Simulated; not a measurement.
## Run report: TaH2BrCl4O, geometry relaxation (part 2 of 2)

The same run, continued: TaH2BrCl4O; RHF/def2-SVP. The input holds or restrains some coordinates. It belongs to a series of runs on one base structure; here: pulled along the bonds that form and break, towards end B.

Geometry of the input (Å):
```
Ta 0.0000  0.0000  0.0000
O  2.3700  0.0000  0.0000
H  2.7071  -0.5308  0.7903
Cl 0.0000  0.0000  2.4700
Cl 0.0000  0.0000  -2.4700
Cl -1.2350  2.1390  0.0000
Cl -1.2350  -2.1390  0.0000
Br 0.9302  2.3057  1.5878
H  2.1856  1.1033  0.7598
```

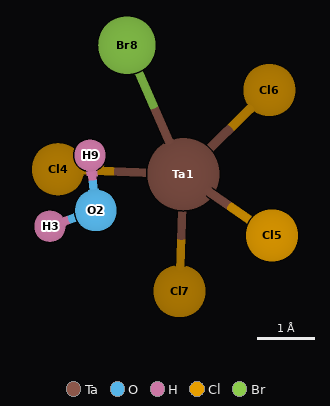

Fig. 1: The geometry at step 6 of the log (ball-and-stick view, seen at a tilt; atoms are numbered from 1 in the order of the input).

## Output, continued
```
relax step  12: F+E_penalty+E_count = -123598.43373682 eV  Δ(F+E_penalty+E_count) = -2.028e-2 eV  max|allowed force component| = 1.288e0 eV/Å  E_restraint = 0.03915921 eV  max|allowed force component, restraints' pulls added| = 7.740e-2 eV/Å  Δτ_max = 0.1766 Å  (40 SCF iters, accepted)
  distance Ta 0 - Br 7 = 2.6237 Å
  distance H 8 - O 1 = 0.9701 Å
  distance Ta 0 - O 1 = 3.2031 Å
  distance H 8 - Br 7 = 2.7565 Å
1613 factors; integrals over basis functions are off by at most 7.7e-4 eV
mean field -123598.43373682 eV, -4542.1586618007 hartree, gradient 1.1e-5 eV, S^2 0.000000; 1 other end points of the search recorded, 0 dependent functions left out
the calculation of the forces begins
reference -123598.43373682 eV, -4542.1586618007 hartree; 63, 63 occupied and 97, 97 virtual orbitals, 1613 factors
Total energy: -123598.43373682 eV, -4542.1586618007 hartree
Atom 0 at    -0.449718     0.521593     0.205114 Å, force     0.996250     0.552383     0.236236 eV/Å
Atom 1 at     2.619651    -0.389075     0.303588 Å, force    -0.186681     1.288107     0.027175 eV/Å
Atom 2 at     2.916097    -0.833491     1.084363 Å, force     0.007690    -0.004462     0.045418 eV/Å
Atom 3 at    -0.162357    -0.067605     2.445820 Å, force    -0.003969     0.007302     0.020854 eV/Å
Atom 4 at     0.216850     0.782294    -1.999180 Å, force     0.010880     0.024527    -0.048246 eV/Å
Atom 5 at    -2.505665     1.449504     0.203015 Å, force    -0.023020    -0.008463    -0.000595 eV/Å
Atom 6 at    -0.889152    -1.704205    -0.247546 Å, force    -0.021752    -0.066147    -0.012498 eV/Å
Atom 7 at     1.081612     2.583311     0.741681 Å, force    -0.588406    -0.535464    -0.161592 eV/Å
Atom 8 at     2.895582     0.535873     0.401045 Å, force    -0.190992    -1.257784    -0.106752 eV/Å
Dipole moment:     0.099186    -0.081622     0.211084 e Å
```

## Trajectory as extended XYZ (Å, eV, eV/Å), 12 frames, from step=1 to step=12
```
9
Properties=species:S:1:pos:R:3:forces:R:3 step=1 energy=-123592.08123
Ta    0.0000    0.0000    0.0000    0.0389   2.5262   0.7172
O     2.3700    0.0000    0.0000   -2.6529   1.0997   4.8093
H     2.7071   -0.5308    0.7903   -0.6289   0.9650  -2.4571
Cl    0.0000    0.0000    2.4700   -1.4833  -4.3223  -0.7021
Cl    0.0000    0.0000   -2.4700    0.3148  -0.0284   2.3950
Cl   -1.2350    2.1390    0.0000   -1.9294  -3.0431  -2.2187
Cl   -1.2350   -2.1390    0.0000    1.3467   2.3130   0.1004
Br    0.9302    2.3057    1.5878    5.0594   1.8090  -1.1643
H     2.1856    1.1033    0.7598   -0.0653  -1.3192  -1.4797
9
Properties=species:S:1:pos:R:3:forces:R:3 step=2 energy=-123593.01316
Ta   -0.1415    0.0892    0.0503    0.6089   1.9728   0.2476
O     2.5076    0.0342    0.0308   -3.2798   3.4037   4.5151
H     2.7114   -0.5358    0.7889    0.2807   0.0872  -1.0901
Cl   -0.0173   -0.0460    2.4657   -1.2025  -3.6780  -0.5829
Cl    0.0026    0.0003   -2.4413    0.3083   0.0830   2.4472
Cl   -1.2635    2.1148   -0.0247   -2.7261  -2.2862  -2.1530
Cl   -1.2215   -2.1138    0.0014    0.8516   2.1014   0.1928
Br    0.8461    2.3601    1.6002    3.8004   1.6727  -0.6054
H     2.2991    0.9753    0.6665    1.3584  -3.3566  -2.9714
9
Properties=species:S:1:pos:R:3:forces:R:3 step=3 energy=-123593.84096
Ta   -0.2524    0.1856    0.0987    1.5639  -0.1286  -0.2192
O     2.6184    0.0654    0.0654   -2.1935   0.2420   1.2071
H     2.7240   -0.5424    0.7880    0.5539  -0.5231  -0.2738
Cl   -0.0314   -0.0922    2.4592   -0.9972  -3.1310  -0.3449
Cl    0.0073    0.0032   -2.4049    0.2745   0.2583   2.5281
Cl   -1.3148    2.0944   -0.0551   -3.7846  -0.4793  -2.0817
Cl   -1.2141   -2.0840    0.0053    0.5403   2.0475   0.2374
Br    0.7671    2.3927    1.6014    3.2309   1.4047  -0.4781
H     2.4187    0.8556    0.5798    0.8118   0.3095  -0.5749
9
Properties=species:S:1:pos:R:3:forces:R:3 step=4 energy=-123595.06142
Ta   -0.3196    0.2802    0.1553    1.6213  -0.6116  -0.5688
O     2.7378    0.0243    0.0660   -1.5485  -0.4260   0.3566
H     2.7558   -0.5800    0.7934    0.5002  -0.5712  -0.0405
Cl   -0.0695   -0.2141    2.4532   -0.5124  -1.8243  -0.1826
Cl    0.0210    0.0211   -2.2938    0.3439   0.4136   2.2367
Cl   -1.4926    2.0999   -0.1351   -3.2672  -0.0474  -1.3818
Cl   -1.1997   -1.9942    0.0187    0.1878   1.6623   0.1934
Br    0.7268    2.4154    1.5532    2.1597   0.3359  -0.6567
H     2.5628    0.8256    0.5269    0.5153   1.0688   0.0437
9
Properties=species:S:1:pos:R:3:forces:R:3 step=5 energy=-123596.14062
Ta   -0.3484    0.3388    0.1750    1.0875  -0.0125  -0.2342
O     2.7889   -0.0273    0.0615   -1.4136   1.1298   0.9540
H     2.7895   -0.6131    0.8040    0.3796  -0.4187   0.0259
Cl   -0.0901   -0.2996    2.4394   -0.2312  -1.0769  -0.0081
Cl    0.0545    0.0549   -2.1680    0.5377   0.4468   1.3652
Cl   -1.6763    2.0825   -0.1976   -2.2373  -0.4351  -0.6589
Cl   -1.2013   -1.8986    0.0293   -0.1514   1.0241   0.0523
Br    0.7230    2.4091    1.4957    1.4303  -0.0004  -0.8352
H     2.6831    0.8315    0.4985    0.5983  -0.6570  -0.6610
9
Properties=species:S:1:pos:R:3:forces:R:3 step=6 energy=-123596.95569
Ta   -0.3802    0.3756    0.1894    0.8829   0.2945   0.2006
O     2.7758   -0.0570    0.0695   -0.9335   1.5481   1.1415
H     2.8272   -0.6338    0.8198    0.2621  -0.2204  -0.0501
Cl   -0.0966   -0.3611    2.4348   -0.0629  -0.4308  -0.0623
Cl    0.1309    0.1094   -2.0771    0.5764   0.4200   0.7463
Cl   -1.8593    2.0194   -0.2197   -1.3733  -0.6187  -0.1253
Cl   -1.2437   -1.8257    0.0252   -0.3325   0.6137  -0.1082
Br    0.7729    2.4208    1.4124    0.7129  -0.2628  -0.9129
H     2.7959    0.8306    0.4837    0.2680  -1.3434  -0.8296
9
Properties=species:S:1:pos:R:3:forces:R:3 step=7 energy=-123597.53265
Ta   -0.4001    0.3947    0.2030    0.6509   0.5168   0.3837
O     2.7632   -0.0795    0.0867   -0.5480   1.3596   1.1174
H     2.8672   -0.6541    0.8356    0.1843  -0.0770  -0.1379
Cl   -0.0877   -0.3778    2.4356    0.0069  -0.1682  -0.1730
Cl    0.2324    0.1772   -2.0093    0.4836   0.3691   0.4471
Cl   -2.0253    1.9204   -0.1955   -0.7261  -0.6657   0.1125
Cl   -1.3190   -1.7615   -0.0040   -0.3082   0.4144  -0.1281
Br    0.8230    2.4464    1.3131    0.2334  -0.3852  -0.8791
H     2.8693    0.8125    0.4728    0.0232  -1.3637  -0.7426
9
Properties=species:S:1:pos:R:3:forces:R:3 step=8 energy=-123597.96062
Ta   -0.4215    0.4112    0.2148    0.6084   0.5936   0.3739
O     2.7403   -0.1080    0.1176   -0.2153   1.0024   1.0833
H     2.9184   -0.6739    0.8625    0.0760   0.0581  -0.2698
Cl   -0.0627   -0.3853    2.4208    0.0474  -0.0071  -0.1755
Cl    0.3404    0.2605   -1.9491    0.2691   0.2735   0.3101
Cl   -2.1760    1.8061   -0.1483   -0.2909  -0.5086   0.1982
Cl   -1.4004   -1.6993   -0.0373   -0.2132   0.2505  -0.1764
Br    0.8714    2.4815    1.1949   -0.1566  -0.4659  -0.7474
H     2.9128    0.7854    0.4619   -0.1249  -1.1965  -0.5963
9
Properties=species:S:1:pos:R:3:forces:R:3 step=9 energy=-123598.22951
Ta   -0.4370    0.4275    0.2065    0.6294   0.6562   0.4212
O     2.7102   -0.1879    0.1948    0.0205   1.0578   0.9519
H     2.9933   -0.6947    0.9524   -0.1012   0.1195  -0.3748
Cl   -0.0408   -0.3489    2.3900    0.0336   0.0109  -0.0691
Cl    0.3720    0.3818   -1.9388    0.1916   0.1818   0.1112
Cl   -2.2931    1.7091   -0.0184   -0.1692  -0.3146   0.1241
Cl   -1.3969   -1.6715   -0.1162   -0.1214   0.0672  -0.1476
Br    0.9057    2.5306    1.0252   -0.2831  -0.4944  -0.5508
H     2.9095    0.7321    0.4423   -0.2001  -1.2844  -0.4661
9
Properties=species:S:1:pos:R:3:forces:R:3 step=10 energy=-123598.37489
Ta   -0.4566    0.4652    0.2177    0.8731   0.5102   0.1180
O     2.6668   -0.2714    0.2554    0.0560   1.2167   0.5759
H     2.9812   -0.7319    1.0260   -0.0893   0.0468  -0.2195
Cl   -0.0581   -0.2675    2.3966   -0.0115   0.0445   0.0119
Cl    0.3756    0.5291   -1.9328    0.0249   0.1153   0.0843
Cl   -2.4052    1.6053    0.1107   -0.0780  -0.1276   0.0828
Cl   -1.2616   -1.6808   -0.2074   -0.0309   0.0673  -0.0401
Br    0.9735    2.5714    0.8591   -0.4854  -0.5236  -0.3021
H     2.9072    0.6587    0.4125   -0.2589  -1.3496  -0.3112
9
Properties=species:S:1:pos:R:3:forces:R:3 step=11 energy=-123598.41346
Ta   -0.4490    0.5067    0.2097    0.8233   0.3779   0.1117
O     2.6381   -0.3571    0.3006   -0.0863   1.4231   0.2568
H     3.0042   -0.8032    1.0535   -0.0890   0.0188  -0.0801
Cl   -0.1242   -0.1466    2.4227    0.0208   0.0463   0.0158
Cl    0.2939    0.6816   -1.9793    0.0168   0.0471   0.0804
Cl   -2.4713    1.5065    0.1824   -0.0108  -0.0234   0.0188
Cl   -1.0654   -1.6949   -0.2430    0.0426   0.1179   0.0030
Br    1.0283    2.6036    0.7712   -0.5476  -0.5936  -0.2017
H     2.8684    0.5815    0.4202   -0.1698  -1.4141  -0.2048
9
Properties=species:S:1:pos:R:3:forces:R:3 step=12 energy=-123598.43374
Ta   -0.4497    0.5216    0.2051    0.9962   0.5524   0.2362
O     2.6197   -0.3891    0.3036   -0.1867   1.2881   0.0272
H     2.9161   -0.8335    1.0844    0.0077  -0.0045   0.0454
Cl   -0.1624   -0.0676    2.4458   -0.0040   0.0073   0.0209
Cl    0.2168    0.7823   -1.9992    0.0109   0.0245  -0.0482
Cl   -2.5057    1.4495    0.2030   -0.0230  -0.0085  -0.0006
Cl   -0.8892   -1.7042   -0.2475   -0.0218  -0.0661  -0.0125
Br    1.0816    2.5833    0.7417   -0.5884  -0.5355  -0.1616
H     2.8956    0.5359    0.4010   -0.1910  -1.2578  -0.1068
```

## Key numbers

| quantity | value |
| --- | --- |
| outcome | converged under the restraints of the input |
| total energy | −123598.4337 eV |
| mean-field energy | −123598.4337 eV |
| largest force (length of the vector) at the end, held atoms and coordinates included | 1.302 eV/Å |
| hardware | 4 threads of Intel Xeon @ 2.50GHz (Skylake/Cascade Lake), 32 GiB of memory available, shared host |
| wall time | 88 s (CPU time 5.4 min) |
| peak memory | 0.62 GiB |
